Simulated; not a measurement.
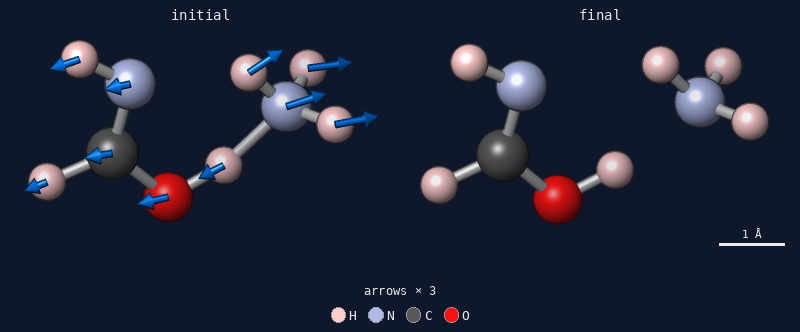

The structure of CH6N2O (started from a transition state, displaced along its imaginary mode) before (left) and after (right) a relaxation, at one scale. The blue arrows give the displacements, 3 times their true length.

A ball-and-stick model, seen at a tilt.

Level of theory: RKS PBE0-D4/def2-TZVP.

Input
```yaml
crystal:
  periodic: [false, false, false]
  atoms:
    - {symbol: H, position_ang: [-0.806883, 0.833447, -0.070987]}
    - {symbol: N, position_ang: [0.558119, 0.334929, 1.173087]}
    - {symbol: C, position_ang: [1.040617, -0.681904, 0.575813]}
    - {symbol: H, position_ang: [1.880597, -1.268981, 0.995396]}
    - {symbol: O, position_ang: [0.592983, -1.127768, -0.583704]}
    - {symbol: H, position_ang: [-0.154761, -0.526015, -0.859504]}
    - {symbol: N, position_ang: [-1.087522, 0.471570, -0.899106]}
    - {symbol: H, position_ang: [1.022345, 0.531453, 2.047831]}
    - {symbol: H, position_ang: [-0.982142, 1.206541, -1.586468]}
    - {symbol: H, position_ang: [-2.063452, 0.226731, -0.792159]}
basis:
  gaussian: {orbitals: def2-TZVP}
hamiltonian: {xc: pbe0, dispersion: d4}
relax: {f_tol: 0.005, max_steps: 200}
```

### Describe what moved and what it gained.

The energy falls by 52.1 kJ/mol in 10 geometry steps. The largest force component goes from 3.7 to 0.0035 eV/Å. The largest moves after the best rigid fit, 0.24 Å, are those of H9 and H10. Largest moves by element: H 0.24 Å, N 0.23 Å, O 0.17 Å, C 0.15 Å. Some distances before and after: H6–N7 1.366 → 1.714 Å, H1–N7 0.946 → 1.020 Å, C3–H4 1.107 → 1.095 Å, O5–H6 0.999 → 1.008 Å. Among the angles between lasting bonds that change: H4–C3–O5 114.3° → 111.3°, N2–C3–H4 122.2° → 124.7°, C3–N2–H8 112.8° → 110.4°. The run took about 50 core-seconds on a shared host.
